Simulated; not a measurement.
Input file:

```
crystal:
  periodic: [false, false, false]
  atoms:
    - {symbol: C, position_ang: [1.470068, 0.167439, -1.184976]}
    - {symbol: C, position_ang: [0.714451, -0.263378, -0.186314]}
    - {symbol: F, position_ang: [1.134780, -1.235429, 0.628151]}
    - {symbol: C, position_ang: [-0.605700, 0.239397, 0.138972]}
    - {symbol: F, position_ang: [-1.052324, 1.212678, -0.660835]}
    - {symbol: C, position_ang: [-1.409650, -0.152169, 1.127672]}
    - {symbol: F, position_ang: [-2.588081, 0.375601, 1.328401]}
    - {symbol: F, position_ang: [-1.139332, -1.082690, 1.998949]}
    - {symbol: H, position_ang: [1.113345, 0.953863, -1.832468]}
    - {symbol: H, position_ang: [2.445342, -0.266511, -1.354753]}
basis:
  gaussian: {orbitals: def2-TZVPP}
hamiltonian: {xc: pbe0, dispersion: d4}
output: {orbitals: {seedname: orbitals}}
```

Command:

```sh
dft run in.yaml --threads 4 --pin off --events-out ev --progress --plain --max-ram 11315MiB
```

Geometry: PBE0-D4/def2-TZVP.

The calculation used RKS PBE0-D4/def2-TZVPP.

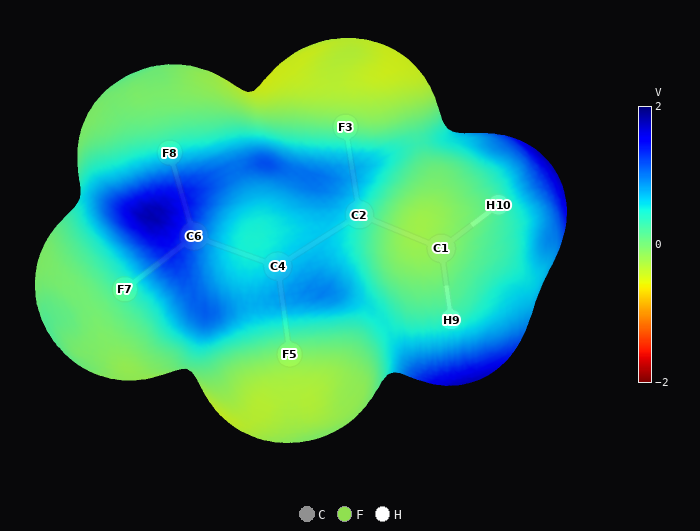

C4H2F4 (SMILES C=C(F)C(F)=C(F)F). The electrostatic potential painted on the density surface at 0.004 e/bohr³, seen across its widest extent; red is negative and blue positive.

Which sites attract a positive test charge, and which a negative one?

A positive charge is drawn to the negative regions and a negative charge to the positive ones. The most negative region (about −0.5 V) lies over F3, the most positive (about +1.8 V) over C6, H9 and H10.
